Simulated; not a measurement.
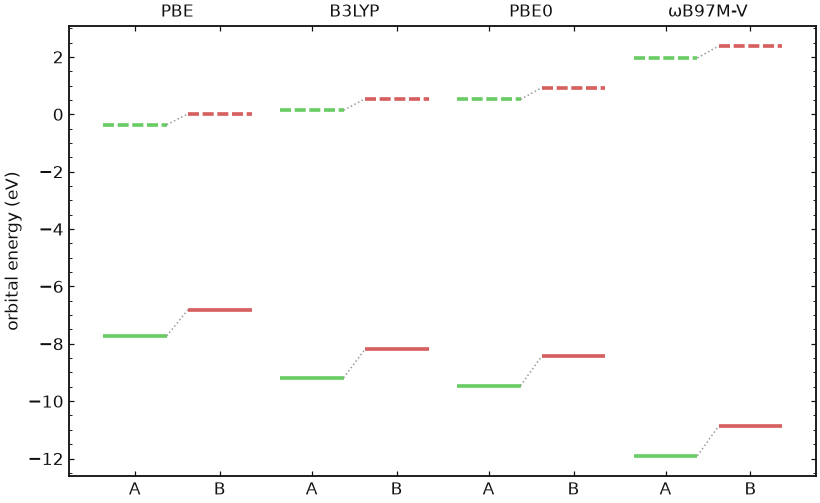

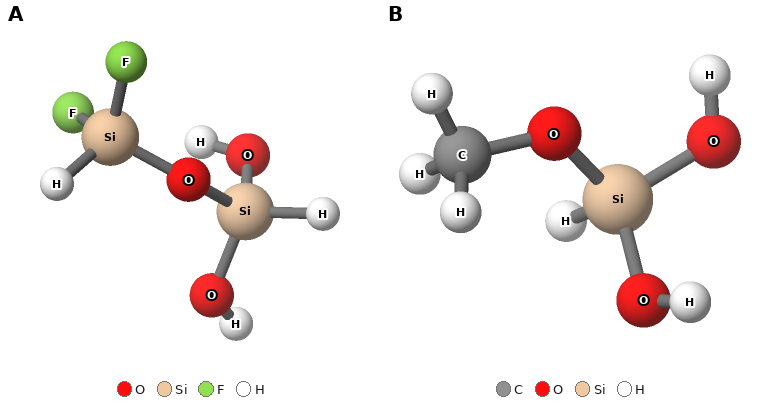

One change: A, Si₂H₄O₃F₂ (SMILES O[SiH](O)O[SiH](F)F), becomes B, CH₆O₃Si (SMILES CO[SiH](O)O). SiHF₂ (bound through Si) on O is replaced by CH₃. HOMO (solid) and LUMO (dashed) computed in def2-TZVPP at PBE0-D4/def2-TZVP geometries, both minima by their frequencies, gas phase. Empty levels above zero depend strongly on the basis.

Question: What does the change do to HOMO and LUMO?

Answer: PBE: the HOMO rises by 0.91 eV, the LUMO rises by 0.38 eV, and the separation goes from 7.36 to 6.83 eV. B3LYP: the HOMO rises by 1.00 eV, the LUMO rises by 0.39 eV, and the separation goes from 9.33 to 8.73 eV. PBE0: the HOMO rises by 1.03 eV, the LUMO rises by 0.41 eV, and the separation goes from 9.98 to 9.36 eV. ωB97M-V: the HOMO rises by 1.04 eV, the LUMO rises by 0.42 eV, and the separation goes from 13.87 to 13.24 eV.

Question: Do the functionals agree on the effect?

Answer: They agree on the direction for both levels; the HOMO shift lies between 0.91 and 1.04 eV and the LUMO shift between 0.38 and 0.42 eV, while the separations themselves differ by up to 6.5 eV between functionals.

Note: one conformer of each flexible molecule.
